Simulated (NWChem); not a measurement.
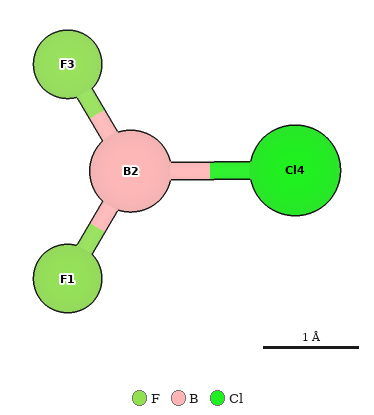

**Figure 1.** The structure as given in the input (ball-and-stick view, seen on its broad side; atoms are numbered from 1 in the order of the input). Bond lengths as drawn: B–Cl 1.74 Å and B–F 1.31 Å.

Single-point calculation, with input and output: BClF2

- system: BClF2
- method: B97-D/6-31+G*, RKS, dispersion own D2 (NWChem 7.3.0)

**Input**
```
start bclf2
memory total 2200 mb

geometry noautosym nocenter noautoz
 F    -0.187570   -1.239250   -0.541220
 B    -0.080970   -0.026250   -0.056920
 F    -1.025480    0.845150   -0.312620
 Cl    1.294020    0.420350    0.910780
end

basis spherical bse
 * library 6-31+G*
end

dft
 xc becke97-d
 grid fine
 convergence energy 1e-08
 maxiter 100
 mulliken
 print low
end

task dft energy
```

Command:
```bash
nwchem bclf2.nw > bclf2.out
```

**Output**
```
Northwest Computational Chemistry Package (NWChem) 7.3.0
             --------------------------------------------------------

           Job information
           ---------------

    nwchem branch   = 7.3.0
    use scalapack   = T
    input           = bclf2.nw
    prefix          = bclf2.
    data base       = ./bclf2.db
    status          = startup
    nproc           =        1

           Memory information
           ------------------

    heap     =     72089600 doubles =      550.0 Mbytes
    stack    =     72089597 doubles =      550.0 Mbytes
    global   =    144179200 doubles =     1100.0 Mbytes (distinct from heap & stack)
    total    =    288358397 doubles =     2200.0 Mbytes
    verify   = yes
    hardfail = no

           Directory information
           ---------------------

  0 permanent = .
  0 scratch   = .

                                NWChem Input Module
                                -------------------

 Scaling coordinates for geometry "geometry" by  1.889725989
 (inverse scale =  0.529177249)

                             Geometry "geometry" -> ""
                             -------------------------

 Output coordinates in angstroms (scale by  1.889725989 to convert to a.u.)

  No.       Tag          Charge          X              Y              Z
 ---- ---------------- ---------- -------------- -------------- --------------
    1 F                    9.0000    -0.18757000    -1.23925000    -0.54122000
    2 B                    5.0000    -0.08097000    -0.02625000    -0.05692000
    3 F                    9.0000    -1.02548000     0.84515000    -0.31262000
    4 Cl                  17.0000     1.29402000     0.42035000     0.91078000

      Atomic Mass
      -----------

      F                 18.998400
      B                 11.009310
      Cl                34.968850

 Effective nuclear repulsion energy (a.u.)     142.1363613143

            Nuclear Dipole moment (a.u.)
            ----------------------------
        X                 Y               Z
 ---------------- ---------------- ----------------
    20.1747902431     6.5531917832    14.1995900508

            XYZ format geometry
            -------------------
     4
 geometry
 F                    -0.18757000    -1.23925000    -0.54122000
 B                    -0.08097000    -0.02625000    -0.05692000
 F                    -1.02548000     0.84515000    -0.31262000
 Cl                    1.29402000     0.42035000     0.91078000

 ==============================================================================
                                internuclear distances
 ------------------------------------------------------------------------------
       center one      |      center two      | atomic units |  angstroms
 ------------------------------------------------------------------------------
    2 B                |   1 F                |     2.47639  |     1.31045
    3 F                |   2 B                |     2.47606  |     1.31027
    4 Cl               |   2 B                |     3.28752  |     1.73968
 ------------------------------------------------------------------------------
                         number of included internuclear distances:          3
 ==============================================================================

 ==============================================================================
                                 internuclear angles
 ------------------------------------------------------------------------------
        center 1       |       center 2       |       center 3       |  degrees
 ------------------------------------------------------------------------------
    1 F                |   2 B                |   3 F                |   119.00
    1 F                |   2 B                |   4 Cl               |   120.50
    3 F                |   2 B                |   4 Cl               |   120.50
 ------------------------------------------------------------------------------
                            number of included internuclear angles:          3
 ==============================================================================

 Summary of "ao basis" -> "" (spherical)
 ------------------------------------------------------------------------------
       Tag                 Description            Shells   Functions and Types
 ---------------- ------------------------------  ------  ---------------------
 *                          6-31+G*                   on all atoms

                                 NWChem DFT Module
                                 -----------------

                      Basis "ao basis" -> "ao basis" (spherical)
                      -----
  [basis functions not shown]

 Summary of "ao basis" -> "ao basis" (spherical)
 ------------------------------------------------------------------------------
       Tag                 Description            Shells   Functions and Types
 ---------------- ------------------------------  ------  ---------------------
 F                          6-31+G*                  8       18   4s3p1d
 B                          6-31+G*                  8       18   4s3p1d
 Cl                         6-31+G*                 10       22   5s4p1d

  Caching 1-el integrals
   Time after variat. SCF:      0.2

     ---------------------------------------------
      Total Density - Mulliken Population Analysis
     ---------------------------------------------

    Atom       Charge   Shell Charges
 -----------   ------   -------------------------------------------------------
    1 F    9     9.51   2.00  0.95  3.46  0.98  2.00 -0.01  0.13  0.01
    2 B    5     3.74   2.00  0.48  0.84  0.14  0.08  0.03  0.03  0.14
    3 F    9     9.51   2.00  0.95  3.46  0.98  2.00 -0.01  0.13  0.01
    4 Cl  17    17.24   2.00  2.00  5.98  1.36  3.68  0.57  1.63 -0.04  0.04  0.01
   Time prior to 1st pass:      0.2

           Memory utilization after 1st SCF pass:
           Heap Space remaining (MW):       37.39            37388624
          Stack Space remaining (MW):       72.09            72089060

   convergence    iter        energy       DeltaE   RMS-Dens  Diis-err    time
 ---------------- ----- ----------------- --------- --------- ---------  ------
 d= 0,ls=0.0,diis     1   -684.6968534978 -8.27D+02  1.97D-02  8.04D-01     0.9
 d= 0,ls=0.0,diis     2   -684.6005324112  9.63D-02  1.16D-02  2.09D+00     1.5
 d= 0,ls=0.0,diis     3   -684.7883440506 -1.88D-01  2.16D-03  3.39D-02     2.2
 d= 0,ls=0.0,diis     4   -684.7899028027 -1.56D-03  1.77D-03  9.61D-03     3.0
 d= 0,ls=0.0,diis     5   -684.7909709853 -1.07D-03  4.36D-04  5.75D-04     3.6
  Resetting Diis
 d= 0,ls=0.0,diis     6   -684.7910630040 -9.20D-05  4.74D-05  5.74D-06     4.2
 d= 0,ls=0.0,diis     7   -684.7910637822 -7.78D-07  9.55D-06  1.97D-07     4.9
 d= 0,ls=0.0,diis     8   -684.7910637812  1.01D-09  5.77D-06  1.91D-07     5.5

         Total DFT energy =     -684.791063781187
      One electron energy =    -1229.833466282558
           Coulomb energy =      456.168001365639
    Exchange-Corr. energy =      -53.261007288367
 Nuclear repulsion energy =      142.136361314344

    Dispersion correction =       -0.000952890246

 Numeric. integr. density =       40.000000248493

     Total iterative time =      5.3s

     ---------------------------------------------
      Total Density - Mulliken Population Analysis
     ---------------------------------------------

    Atom       Charge   Shell Charges
 -----------   ------   -------------------------------------------------------
    1 F    9     9.30   2.00  0.94  3.34  0.99  1.82  0.02  0.17  0.01
    2 B    5     4.32   2.00  0.53  1.37  0.09  0.11  0.02  0.02  0.19
    3 F    9     9.30   2.00  0.94  3.34  0.99  1.82  0.02  0.17  0.01
    4 Cl  17    17.07   2.00  2.00  5.97  1.42  3.70  0.53  1.39 -0.03  0.06  0.02

     -------------------------------------------
      Total Density - Lowdin Population Analysis
     -------------------------------------------

    Atom       Charge   Shell Charges
 -----------   ------   -------------------------------------------------------
    1 F    9     9.13   1.99  0.89  3.17  0.69  1.87  0.14  0.36  0.03
    2 B    5     4.88   1.97  0.35  1.19  0.19  0.61  0.04  0.08  0.45
    3 F    9     9.13   1.99  0.89  3.17  0.69  1.87  0.14  0.36  0.03
    4 Cl  17    16.86   2.00  1.99  5.91  1.11  3.34  0.52  1.64  0.10  0.22  0.02

 Task  times  cpu:        5.5s     wall:        5.5s
 Total times  cpu:        5.5s     wall:        5.5s
```

**Results in brief**

- outcome: converged
- total energy: −684.791064 hartree
- dispersion energy: −0.000953 hartree
- hardware: 1 thread of Intel Xeon (Granite Rapids), 16 GiB of memory available, shared host
- wall time: 6.3 s
- peak memory: 0.11 GiB
